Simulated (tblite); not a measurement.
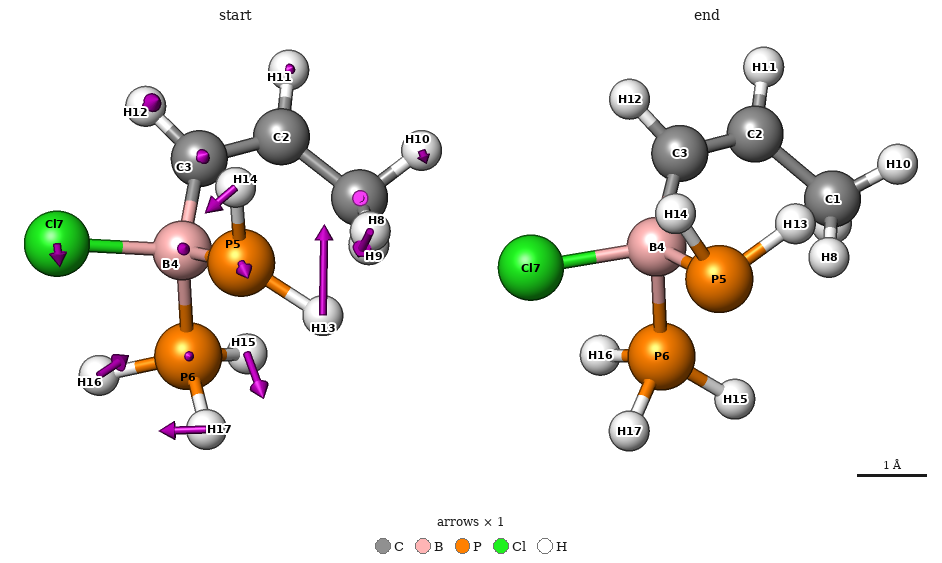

The structure of C3H10BClP2 before (left) and after (right) a relaxation, at one scale. The purple arrows give the displacements, at their true length.

Style: ball-and-stick. Shown from a free direction.

Theory: GFN2-xTB geometry optimisation, gas phase (tblite 0.8.0). 

Summarise the run.

H13 moves most after the best rigid fit: 1.34 Å. Largest moves by element: H 1.34 Å, Cl 0.36 Å, P 0.33 Å, C 0.29 Å, B 0.19 Å. Among the contacts that change: B4–P5 1.897 → 1.986 Å, B4–P6 1.873 → 1.962 Å, P6–H16 1.434 → 1.377 Å, C1–H10 1.145 → 1.089 Å. Bond angles that change, for instance: H13–P5–H14 117.0° → 92.2°, B4–P5–H14 117.1° → 95.5°, B4–P5–H13 117.0° → 97.1°. Among other motions, groups turn about B4–P6 by about 35°, C1–C2 by about 20°. The energy falls by 186.5 kJ/mol in 138 geometry steps. Cost: 2 s on 1 thread of Arm Neoverse N1 (shared host).
